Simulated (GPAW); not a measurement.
**Geometry relaxation, with input and output: GeH2Br**

GeH2Br, multiplicity 2, computed with vdW-DF/real-space grid, UKS, scalar-relativistic datasets (GPAW 26.7.0).

The atoms were displaced at random from an optimised geometry.

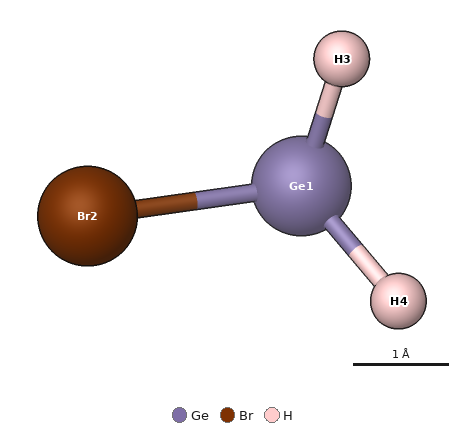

**Figure 1.** The input geometry (ball-and-stick view, seen on its broad side; atoms are numbered from 1 in the order of the input). Sticks mark near contacts. Bond lengths as drawn: Br–Ge 2.38 Å and Ge–H 1.56 to 1.70 Å.

Input file (gs_relax.py):
```python
from ase.io import write
from ase.io.zmatrix import parse_zmatrix
from ase.optimize import LBFGSLineSearch
from gpaw import GPAW

# Atomic positions
zmat = """
Ge
Br 1 r2
H 1 r3 2 a3
H 1 r4 3 a4 2 d4
"""
values = dict(r2=2.378736, r3=1.564471, a3=103.92747, r4=1.696953, a4=106.84517, d4=-118.18174)
system = parse_zmatrix(zmat, defs=values)
system.set_cell([13.0, 13.0, 13.0])
system.center()
system.set_initial_magnetic_moments([0.5, 0.5, 0.0, 0.0])

# Ground state
dft = GPAW(mode="fd",
           h=0.2,
           xc={"name": "vdW-DF", "backend": "libvdwxc"},
           occupations={"name": "fermi-dirac", "width": 0.0, "fixmagmom": True},
           maxiter=100,
           symmetry="off",
           txt="gs.txt")
system.calc = dft

opt = LBFGSLineSearch(system, trajectory="gs.traj")
converged = opt.run(fmax=0.05, steps=100)
print("Converged:", converged)
print(f"Final energy: {system.get_potential_energy():.5f} eV")
print(f"r(H2-Ge0)               {system.get_distance(2, 0):.4f} Ang")
print(f"r(Br1-Ge0)              {system.get_distance(1, 0):.4f} Ang")
write("relaxed.xyz", system)
```

Hardware: 1 thread of Intel Xeon @ 2.50GHz (Skylake/Cascade Lake), 12 GiB of memory available, shared host.

Command:
```bash
OMP_NUM_THREADS=1 python gs_relax.py
```

What the program printed:
```
Step     Time          Energy          fmax
LBFGSLineSearch:    0 00:00:00      -85.162853        1.250611
LBFGSLineSearch:    1 00:03:04      -85.232664        0.600496
LBFGSLineSearch:    2 00:04:22      -85.239367        0.262346
LBFGSLineSearch:    3 00:06:52      -85.246344        0.255828
LBFGSLineSearch:    4 00:09:05      -85.250241        0.235207
LBFGSLineSearch:    5 00:11:27      -85.257431        0.208830
LBFGSLineSearch:    6 00:15:33      -85.260178        0.202577
LBFGSLineSearch:    7 00:17:46      -85.261699        0.046919
Converged: True
Final energy: -85.26170 eV
r(H2-Ge0)               1.5756 Ang
r(Br1-Ge0)              2.3723 Ang
```

Trajectory as extended XYZ (Å, eV, eV/Å), 8 frames, from step=0 to step=7:
```
4
Properties=species:S:1:pos:R:3:forces:R:3 step=0 energy=-85.16285
Ge    5.6237    6.0717    7.2158   -0.4668  -0.5552  -0.9842
Br    8.0024    6.0717    7.2158   -0.0693  -0.0723  -0.0854
H     5.2471    7.5902    7.2158   -0.0796   0.2021   0.0562
H     4.9976    5.4098    5.7842    0.6032   0.4134   1.0145
4
Properties=species:S:1:pos:R:3:forces:R:3 step=1 energy=-85.23266
Ge    5.5998    6.0433    7.1654    0.1270   0.5151   0.2813
Br    7.9989    6.0680    7.2114   -0.2676  -0.1165  -0.1212
H     5.2431    7.6005    7.2187   -0.0192  -0.3303  -0.0054
H     5.0285    5.4310    5.8361    0.1361  -0.0812  -0.1434
4
Properties=species:S:1:pos:R:3:forces:R:3 step=2 energy=-85.23937
Ge    5.6040    6.0525    7.1744   -0.0105   0.2107   0.0071
Br    7.9962    6.0671    7.2105   -0.2035  -0.1026  -0.1098
H     5.2433    7.5956    7.2183   -0.0450  -0.1519   0.0076
H     5.0265    5.4276    5.8286    0.2339   0.0345   0.1136
4
Properties=species:S:1:pos:R:3:forces:R:3 step=3 energy=-85.24634
Ge    5.6042    6.0693    7.1765   -0.0398  -0.2090  -0.0284
Br    7.9819    6.0601    7.2031   -0.0656  -0.0738  -0.0791
H     5.2406    7.5836    7.2187   -0.1164   0.2277   0.0081
H     5.0416    5.4291    5.8345    0.1878   0.0423   0.1096
4
Properties=species:S:1:pos:R:3:forces:R:3 step=4 energy=-85.25024
Ge    5.6008    6.0666    7.1715    0.0122   0.0168   0.2343
Br    7.9740    6.0547    7.1973   -0.0227  -0.0729  -0.0704
H     5.2355    7.5870    7.2194   -0.0915   0.1192  -0.0004
H     5.0563    5.4330    5.8453    0.0921  -0.0808  -0.1600
4
Properties=species:S:1:pos:R:3:forces:R:3 step=5 energy=-85.25743
Ge    5.5997    6.0741    7.1890   -0.1994  -0.0126   0.0609
Br    7.9532    6.0377    7.1797    0.1955  -0.0416  -0.0413
H     5.2194    7.5955    7.2203   -0.0481   0.0759   0.0141
H     5.0899    5.4313    5.8465    0.0479  -0.0438  -0.0541
4
Properties=species:S:1:pos:R:3:forces:R:3 step=6 energy=-85.26018
Ge    5.5918    6.0730    7.2019   -0.1599   0.0984  -0.0762
Br    7.9524    6.0281    7.1698    0.1263  -0.0232  -0.0128
H     5.2087    7.6073    7.2212    0.0023  -0.0830   0.0248
H     5.1070    5.4278    5.8426    0.0451  -0.0025   0.0501
4
Properties=species:S:1:pos:R:3:forces:R:3 step=7 energy=-85.26170
Ge    5.5827    6.0776    7.2020    0.0285   0.0362  -0.0088
Br    7.9541    6.0228    7.1647    0.0132  -0.0130   0.0053
H     5.2046    7.6070    7.2226   -0.0159  -0.0073   0.0186
H     5.1179    5.4276    5.8461    0.0036  -0.0253  -0.0307
```

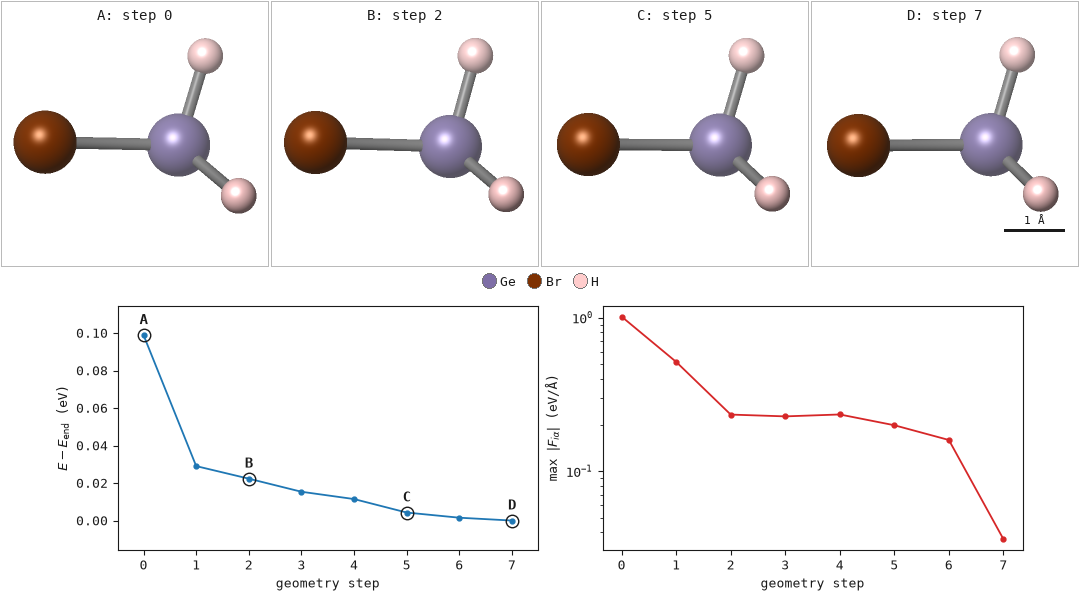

**Figure 2.** Frames of the relaxation (ball-and-stick view, seen at a tilt) above the curves, on which the letters mark them (steps are counted from 0).

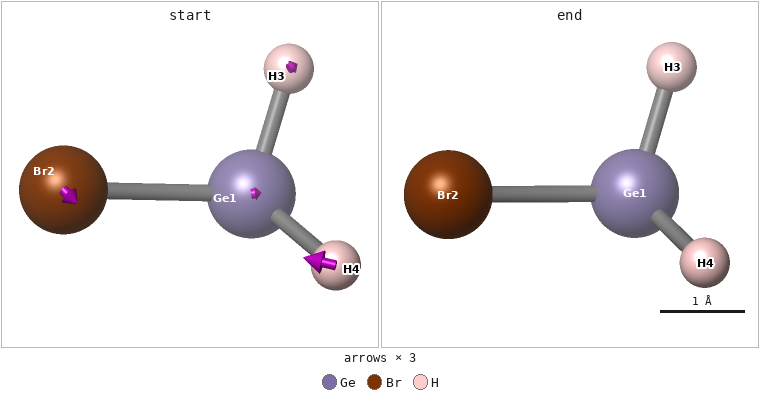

**Figure 3.** Before (left) and after (right) the relaxation, at one scale (ball-and-stick view, seen at a tilt). The pink arrows give the displacements, magnified 3 times. The atom that moves furthest after the best rigid fit is H4 (0.14 Å). By element the largest moves are H 0.14 Å, Br 0.09 Å, Ge 0.04 Å. Among the contacts that change: Ge1–H4 1.697 → 1.574 Å, Ge1–H3 1.564 → 1.576 Å, Ge1–Br2 2.379 → 2.372 Å. Among the angles that change: Br2–Ge1–H4 111.7° → 105.8°, H3–Ge1–H4 106.8° → 110.0°. The energy falls by 0.099 eV in 7 geometry steps. The largest force component goes from 1 to 0.036 eV/Å. (Atoms are counted from 1 in the order of the input.)

Summary:

| quantity | value |
| --- | --- |
| outcome | converged |
| energy relative to the program's reference atoms | −85.2617 eV |
| largest force | 0.047 eV/Å |
| dipole moment | 1.75 D |
| wall time | 20 min |
| peak memory | 1.6 GiB |
